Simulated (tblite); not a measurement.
# Geometry relaxation of C10H14Cl2SSi (part 1 of 3)

System: C10H14Cl2SSi, SMILES CCCCS[Si](Cl)(Cl)c1ccccc1.
Method: GFN2-xTB geometry optimisation, gas phase (tblite 0.8.0).

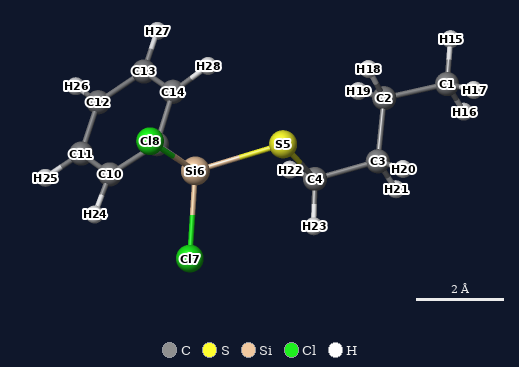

The starting structure (ball-and-stick view, seen at a tilt; atoms are numbered from 1 in the order of the input). Bond lengths as drawn: Cl–Si 2.03 to 2.04 Å, C–C 1.39 to 1.54 Å, C–H 1.09 to 1.11 Å, C–S 1.81 Å, C–Si 1.86 Å and S–Si 2.13 Å.

### The input
```
{"job": {"kind": "relax", "xc": "GFN2-xTB", "basis": "xTB"}, "charge": 0, "multiplicity": 1}
C      3.826000    -0.499500    -2.416100
C      2.560800    -0.157700    -1.634100
C      2.893600     0.132900    -0.158900
C      1.648200     0.389800     0.696100
S      0.827800     1.951500     0.284300
Si    -0.931600     1.934900     1.486600
Cl    -0.448400     1.731100     3.457000
Cl    -2.000600     3.654700     1.292800
C     -2.097200     0.553300     1.033200
C     -2.975900    -0.020600     1.981500
C     -3.849600    -1.053300     1.624300
C     -3.877600    -1.531600     0.320200
C     -3.035800    -0.972600    -0.631300
C     -2.154800     0.058500    -0.289000
H      3.567100    -0.700800    -3.459000
H      4.315300    -1.381600    -1.996100
H      4.531300     0.337400    -2.394500
H      2.077000     0.698100    -2.097800
H      1.864200    -1.000500    -1.688100
H      3.581800     0.985900    -0.086800
H      3.417100    -0.725200     0.261300
H      0.946500    -0.446500     0.588200
H      1.957600     0.430100     1.760000
H     -2.999400     0.322600     3.011800
H     -4.510600    -1.477600     2.375000
H     -4.563400    -2.331100     0.049200
H     -3.057600    -1.336900    -1.660700
H     -1.523900     0.471100    -1.071400
```

The first line tells a small driver script what to run in tblite; the rest is the geometry in Å.

Launch command:
```bash
OMP_NUM_THREADS=2 python <driver script> task.json out
```

### What the program printed
```
step      E/eV     max force
  0   -1162.32621    1.502
  1   -1162.39141    0.443
  2   -1162.41285    0.259
  3   -1162.42214    0.210
  4   -1162.42753    0.175
  5   -1162.43203    0.159
  6   -1162.43606    0.150
  7   -1162.43946    0.136
  8   -1162.44211    0.123
  9   -1162.44427    0.121
 10   -1162.44631    0.097
 11   -1162.44738    0.083
 12   -1162.44968    0.097
 13   -1162.45058    0.112
 14   -1162.45216    0.083
 15   -1162.45321    0.067
 16   -1162.45434    0.066
 17   -1162.45529    0.084
 18   -1162.45638    0.092
 19   -1162.45777    0.104
 20   -1162.45945    0.104
 21   -1162.46088    0.075
 22   -1162.46165    0.047
 23   -1162.46198    0.032
 24   -1162.46220    0.031
 25   -1162.46240    0.031
 26   -1162.46258    0.033
 27   -1162.46274    0.034
 28   -1162.46290    0.032
 29   -1162.46308    0.031
 30   -1162.46325    0.037
 31   -1162.46343    0.030
 32   -1162.46364    0.041
 33   -1162.46389    0.041
 34   -1162.46412    0.031
 35   -1162.46427    0.022
 36   -1162.46436    0.019
```

### Trajectory as extended XYZ (Å, eV, eV/Å), 24 frames, from step=0 to step=36
```
28
Properties=species:S:1:pos:R:3:forces:R:3 step=0 energy=-1162.32621
C     3.8260   -0.4995   -2.4161    0.0060   0.0570  -0.1390
C     2.5608   -0.1577   -1.6341    0.2380  -0.1210   0.3060
C     2.8936    0.1329   -0.1589   -0.2400   0.2750  -0.2800
C     1.6482    0.3898    0.6961    0.5460  -0.7830   0.6910
S     0.8278    1.9515    0.2843    0.1120   0.4790  -0.4930
Si   -0.9316    1.9349    1.4866   -0.1760   0.3500   0.5180
Cl   -0.4484    1.7311    3.4570    0.0730  -0.0080  -0.0260
Cl   -2.0006    3.6547    1.2928    0.2390  -0.0170  -0.0720
C    -2.0972    0.5533    1.0332   -0.8840  -1.1530  -0.3830
C    -2.9759   -0.0206    1.9815   -0.0410  -0.2870  -0.5570
C    -3.8496   -1.0533    1.6243    0.3460   0.4140   0.0360
C    -3.8776   -1.5316    0.3202    0.0370   0.0890   0.0620
C    -3.0358   -0.9726   -0.6313    0.2750   0.2910  -0.0430
C    -2.1548    0.0585   -0.2890   -0.4280  -0.3390   0.3940
H     3.5671   -0.7008   -3.4590    0.1190  -0.0120   0.1680
H     4.3153   -1.3816   -1.9961   -0.0660   0.1480  -0.0890
H     4.5313    0.3374   -2.3945   -0.1460  -0.1940   0.0210
H     2.0770    0.6981   -2.0978   -0.0460   0.1660   0.1080
H     1.8642   -1.0005   -1.6881    0.0510   0.0410   0.0570
H     3.5818    0.9859   -0.0868   -0.2570  -0.0710  -0.0850
H     3.4171   -0.7252    0.2613   -0.0380  -0.1280   0.0410
H     0.9465   -0.4465    0.5882    0.0020   0.2450  -0.0800
H     1.9576    0.4301    1.7600   -0.2110   0.1000  -0.4300
H    -2.9994    0.3226    3.0118    0.1810   0.0410  -0.2760
H    -4.5106   -1.4776    2.3750    0.1450   0.1010  -0.1550
H    -4.5634   -2.3311    0.0492    0.1870   0.1810   0.0450
H    -3.0576   -1.3369   -1.6607    0.0100   0.1370   0.3660
H    -1.5239    0.4711   -1.0714   -0.0350  -0.0020   0.2960
28
Properties=species:S:1:pos:R:3:forces:R:3 step=1 energy=-1162.39141
C     3.8261   -0.4987   -2.4181   -0.0260   0.0020   0.0220
C     2.5642   -0.1594   -1.6297    0.0160   0.0520   0.0220
C     2.8902    0.1369   -0.1629   -0.0240  -0.0910   0.0380
C     1.6560    0.3786    0.7060    0.2240  -0.2820   0.0570
S     0.8294    1.9583    0.2773    0.0720   0.1860  -0.2580
Si   -0.9341    1.9399    1.4940   -0.2790  -0.0400   0.2080
Cl   -0.4474    1.7310    3.4567    0.0820  -0.0150   0.0270
Cl   -1.9972    3.6545    1.2917    0.1860   0.0390  -0.0690
C    -2.1099    0.5368    1.0278   -0.1340  -0.2450  -0.0460
C    -2.9765   -0.0247    1.9736   -0.0590  -0.0800   0.0740
C    -3.8447   -1.0474    1.6248   -0.0910  -0.1030  -0.1220
C    -3.8771   -1.5303    0.3211    0.1720   0.2070   0.0000
C    -3.0319   -0.9685   -0.6319   -0.1640  -0.1300   0.0750
C    -2.1609    0.0537   -0.2834   -0.0430  -0.1240  -0.1700
H     3.5688   -0.7010   -3.4566    0.0670  -0.0230   0.0500
H     4.3144   -1.3795   -1.9973   -0.0340   0.1020  -0.0750
H     4.5292    0.3346   -2.3942   -0.0660  -0.0920   0.0140
H     2.0763    0.7004   -2.0963    0.0270   0.0270   0.1640
H     1.8650   -0.9999   -1.6872    0.0590   0.0320   0.0670
H     3.5781    0.9849   -0.0880   -0.1980   0.0230  -0.0790
H     3.4166   -0.7271    0.2618   -0.0810   0.0230  -0.0480
H     0.9465   -0.4430    0.5870   -0.0520   0.1260  -0.0580
H     1.9546    0.4315    1.7539   -0.0590   0.0890  -0.0040
H    -2.9968    0.3232    3.0079    0.1850   0.0000  -0.4020
H    -4.5085   -1.4762    2.3728    0.1700   0.1280  -0.1600
H    -4.5607   -2.3285    0.0499    0.1460   0.1410   0.0400
H    -3.0575   -1.3349   -1.6555    0.0220   0.1010   0.2200
H    -1.5244    0.4711   -1.0672   -0.1210  -0.0550   0.4150
28
Properties=species:S:1:pos:R:3:forces:R:3 step=2 energy=-1162.41285
C     3.8256   -0.4984   -2.4182   -0.0640   0.0090   0.0470
C     2.5653   -0.1588   -1.6282   -0.0420   0.0350  -0.0270
C     2.8889    0.1361   -0.1631    0.0530  -0.1330   0.0650
C     1.6620    0.3707    0.7094    0.0040   0.0470  -0.1720
S     0.8311    1.9634    0.2708    0.0010  -0.0110  -0.0730
Si   -0.9399    1.9403    1.4996   -0.1750  -0.1660   0.0110
Cl   -0.4456    1.7307    3.4571    0.0830  -0.0190   0.0530
Cl   -1.9929    3.6552    1.2902    0.1460   0.0760  -0.0650
C    -2.1154    0.5283    1.0256    0.0970   0.0350   0.0080
C    -2.9777   -0.0271    1.9731   -0.0730  -0.1310  -0.0360
C    -3.8452   -1.0479    1.6227   -0.0420  -0.0330  -0.0370
C    -3.8737   -1.5262    0.3213   -0.0520  -0.0290   0.0060
C    -3.0340   -0.9699   -0.6307   -0.0370  -0.0320  -0.0150
C    -2.1632    0.0502   -0.2852   -0.0710  -0.1100  -0.0210
H     3.5705   -0.7014   -3.4551    0.0360  -0.0260  -0.0070
H     4.3135   -1.3770   -1.9990   -0.0010   0.0300  -0.0340
H     4.5275    0.3322   -2.3939   -0.0080  -0.0160   0.0130
H     2.0767    0.7015   -2.0929    0.0260   0.0270   0.1520
H     1.8662   -0.9991   -1.6858    0.0460   0.0240   0.0580
H     3.5735    0.9851   -0.0898   -0.1560   0.0510  -0.0600
H     3.4149   -0.7271    0.2611   -0.0290  -0.0050  -0.0450
H     0.9455   -0.4399    0.5857   -0.0860   0.0450  -0.0480
H     1.9528    0.4335    1.7523    0.0040   0.0760   0.1540
H    -2.9928    0.3234    2.9994    0.1600   0.0450  -0.1990
H    -4.5049   -1.4735    2.3693    0.0640   0.0510  -0.0730
H    -4.5574   -2.3253    0.0507    0.1390   0.1370   0.0370
H    -3.0571   -1.3326   -1.6501   -0.0040   0.0240   0.0630
H    -1.5268    0.4701   -1.0585   -0.0180   0.0010   0.2490
28
Properties=species:S:1:pos:R:3:forces:R:3 step=3 energy=-1162.42214
C     3.8242   -0.4981   -2.4175   -0.0470   0.0130   0.0180
C     2.5652   -0.1582   -1.6277   -0.0310   0.0010   0.0040
C     2.8891    0.1337   -0.1624    0.0380  -0.0640   0.0060
C     1.6649    0.3678    0.7082   -0.0950   0.1640  -0.0890
S     0.8318    1.9656    0.2664   -0.0600  -0.0940   0.0230
Si   -0.9456    1.9377    1.5025   -0.0440  -0.1550  -0.0710
Cl   -0.4432    1.7302    3.4583    0.0720  -0.0220   0.0420
Cl   -1.9882    3.6569    1.2883    0.1290   0.0760  -0.0590
C    -2.1167    0.5243    1.0244    0.0830   0.0500   0.0440
C    -2.9797   -0.0311    1.9711    0.0640   0.0040  -0.0660
C    -3.8455   -1.0479    1.6213   -0.0710  -0.0800  -0.0520
C    -3.8737   -1.5254    0.3216   -0.0010   0.0100  -0.0180
C    -3.0349   -0.9704   -0.6307   -0.0880  -0.0760   0.0270
C    -2.1661    0.0462   -0.2854    0.0190   0.0080   0.0690
H     3.5720   -0.7021   -3.4544    0.0150  -0.0200  -0.0230
H     4.3131   -1.3754   -2.0004    0.0090  -0.0110  -0.0040
H     4.5265    0.3308   -2.3935    0.0120   0.0200   0.0140
H     2.0772    0.7027   -2.0885    0.0050   0.0540   0.1240
H     1.8677   -0.9983   -1.6841    0.0130   0.0020   0.0420
H     3.5684    0.9861   -0.0917   -0.1120   0.0540  -0.0420
H     3.4138   -0.7274    0.2600    0.0290  -0.0630  -0.0140
H     0.9435   -0.4375    0.5841   -0.0800   0.0240  -0.0410
H     1.9519    0.4359    1.7542   -0.0090   0.0570   0.0760
H    -2.9879    0.3244    2.9923    0.1260   0.0500  -0.0810
H    -4.5022   -1.4714    2.3664   -0.0210  -0.0070   0.0060
H    -4.5531   -2.3212    0.0519    0.0240   0.0090  -0.0040
H    -3.0570   -1.3311   -1.6466   -0.0160  -0.0290  -0.0640
H    -1.5280    0.4698   -1.0502    0.0360   0.0230   0.1330
28
Properties=species:S:1:pos:R:3:forces:R:3 step=4 energy=-1162.42753
C     3.8225   -0.4976   -2.4169   -0.0050   0.0060  -0.0070
C     2.5649   -0.1579   -1.6271   -0.0180  -0.0090   0.0160
C     2.8897    0.1315   -0.1622   -0.0060  -0.0090   0.0030
C     1.6652    0.3687    0.7067   -0.1150   0.1320  -0.0010
S     0.8311    1.9655    0.2641   -0.0940  -0.0980   0.0510
Si   -0.9495    1.9337    1.5032    0.0550  -0.0810  -0.0700
Cl   -0.4405    1.7295    3.4596    0.0570  -0.0220   0.0110
Cl   -1.9829    3.6593    1.2860    0.1280   0.0510  -0.0530
C    -2.1168    0.5220    1.0243    0.0740   0.0450   0.0260
C    -2.9793   -0.0331    1.9684    0.0180  -0.0220  -0.0220
C    -3.8469   -1.0494    1.6195    0.0110   0.0200   0.0190
C    -3.8734   -1.5243    0.3214   -0.0640  -0.0580  -0.0140
C    -3.0371   -0.9722   -0.6300    0.0340   0.0270  -0.0320
C    -2.1675    0.0442   -0.2839    0.0060  -0.0140   0.0460
H     3.5731   -0.7029   -3.4544    0.0000  -0.0120  -0.0220
H     4.3130   -1.3747   -2.0013    0.0040  -0.0180   0.0100
H     4.5261    0.3303   -2.3930    0.0090   0.0290   0.0130
H     2.0775    0.7046   -2.0837   -0.0090   0.0610   0.1010
H     1.8687   -0.9979   -1.6823   -0.0180  -0.0190   0.0270
H     3.5633    0.9876   -0.0936   -0.0670   0.0510  -0.0280
H     3.4137   -0.7290    0.2592    0.0490  -0.0710   0.0030
H     0.9409   -0.4356    0.5825   -0.0490   0.0390  -0.0280
H     1.9510    0.4383    1.7561   -0.0300   0.0440  -0.0150
H    -2.9828    0.3259    2.9866    0.0970   0.0440  -0.0140
H    -4.5010   -1.4704    2.3649   -0.0700  -0.0410   0.0480
H    -4.5504   -2.3188    0.0524   -0.0420  -0.0610  -0.0280
H    -3.0572   -1.3308   -1.6456   -0.0240  -0.0460  -0.0910
H    -1.5279    0.4700   -1.0429    0.0690   0.0330   0.0510
28
Properties=species:S:1:pos:R:3:forces:R:3 step=5 energy=-1162.43203
C     3.8213   -0.4971   -2.4167    0.0250   0.0010  -0.0210
C     2.5642   -0.1578   -1.6263   -0.0040  -0.0170   0.0240
C     2.8900    0.1295   -0.1619   -0.0480   0.0310   0.0240
C     1.6633    0.3715    0.7057   -0.0800   0.0350   0.0480
S     0.8287    1.9636    0.2630   -0.1010  -0.0550   0.0330
Si   -0.9517    1.9291    1.5026    0.1190   0.0180  -0.0240
Cl   -0.4372    1.7285    3.4609    0.0410  -0.0220  -0.0250
Cl   -1.9760    3.6621    1.2831    0.1340   0.0160  -0.0460
C    -2.1154    0.5208    1.0247   -0.0040  -0.0340   0.0070
C    -2.9790   -0.0355    1.9662    0.0500   0.0270   0.0090
C    -3.8477   -1.0499    1.6185   -0.0020   0.0060   0.0400
C    -3.8745   -1.5247    0.3210   -0.0240  -0.0240  -0.0230
C    -3.0379   -0.9728   -0.6303    0.0250   0.0080  -0.0470
C    -2.1686    0.0420   -0.2823    0.0500   0.0240   0.0250
H     3.5741   -0.7037   -3.4547   -0.0090  -0.0010  -0.0120
H     4.3129   -1.3743   -2.0019   -0.0050  -0.0140   0.0160
H     4.5258    0.3303   -2.3923   -0.0020   0.0260   0.0110
H     2.0776    0.7073   -2.0778   -0.0200   0.0550   0.0760
H     1.8692   -0.9979   -1.6803   -0.0390  -0.0260   0.0110
H     3.5579    0.9898   -0.0958   -0.0290   0.0350  -0.0140
H     3.4146   -0.7316    0.2586    0.0370  -0.0370   0.0110
H     0.9378   -0.4330    0.5805   -0.0240   0.0510  -0.0100
H     1.9496    0.4412    1.7571   -0.0490   0.0330  -0.0730
H    -2.9766    0.3280    2.9815    0.0640   0.0300   0.0450
H    -4.5014   -1.4703    2.3646   -0.0710  -0.0410   0.0490
H    -4.5491   -2.3182    0.0522   -0.0960  -0.1180  -0.0460
H    -3.0579   -1.3314   -1.6464   -0.0210  -0.0380  -0.0750
H    -1.5266    0.4708   -1.0358    0.0820   0.0290  -0.0110
28
Properties=species:S:1:pos:R:3:forces:R:3 step=6 energy=-1162.43606
C     3.8205   -0.4967   -2.4167    0.0290  -0.0010  -0.0160
C     2.5634   -0.1579   -1.6252    0.0020  -0.0150   0.0270
C     2.8893    0.1281   -0.1608   -0.0610   0.0460   0.0320
C     1.6601    0.3747    0.7053   -0.0180  -0.0600   0.0570
S     0.8246    1.9609    0.2626   -0.0730   0.0080  -0.0180
Si   -0.9514    1.9252    1.5017    0.1210   0.0830   0.0330
Cl   -0.4333    1.7271    3.4615    0.0290  -0.0220  -0.0510
Cl   -1.9669    3.6650    1.2795    0.1370  -0.0130  -0.0400
C    -2.1141    0.5192    1.0252   -0.0220  -0.0540  -0.0140
C    -2.9777   -0.0369    1.9646   -0.0020  -0.0040   0.0550
C    -3.8488   -1.0507    1.6183    0.0210   0.0220   0.0370
C    -3.8757   -1.5253    0.3201   -0.0220  -0.0250  -0.0160
C    -3.0386   -0.9737   -0.6315    0.0460   0.0270  -0.0360
C    -2.1683    0.0406   -0.2805    0.0360  -0.0090  -0.0410
H     3.5748   -0.7045   -3.4553   -0.0150   0.0110   0.0020
H     4.3128   -1.3742   -2.0021   -0.0130  -0.0040   0.0160
H     4.5255    0.3309   -2.3915   -0.0130   0.0170   0.0070
H     2.0773    0.7107   -2.0708   -0.0220   0.0300   0.0510
H     1.8688   -0.9984   -1.6783   -0.0450  -0.0180  -0.0050
H     3.5523    0.9925   -0.0980   -0.0040   0.0110   0.0030
H     3.4159   -0.7344    0.2582    0.0060   0.0240   0.0140
H     0.9346   -0.4297    0.5786   -0.0170   0.0400   0.0060
H     1.9474    0.4445    1.7569   -0.0590   0.0250  -0.0850
H    -2.9697    0.3304    2.9776    0.0330   0.0130   0.0840
H    -4.5030   -1.4709    2.3651   -0.0550  -0.0290   0.0330
H    -4.5497   -2.3198    0.0512   -0.0910  -0.1030  -0.0410
H    -3.0589   -1.3325   -1.6485   -0.0150  -0.0210  -0.0410
H    -1.5238    0.4721   -1.0294    0.0850   0.0200  -0.0550
```

Cost: the GFN2-xTB geometry optimisation behind this (28 atoms in its input) took 0.77 s of wall time on 2 threads of Intel Xeon 6975P-C, with a peak memory of 0.18 GiB. The host was shared with other jobs, which can slow a run.
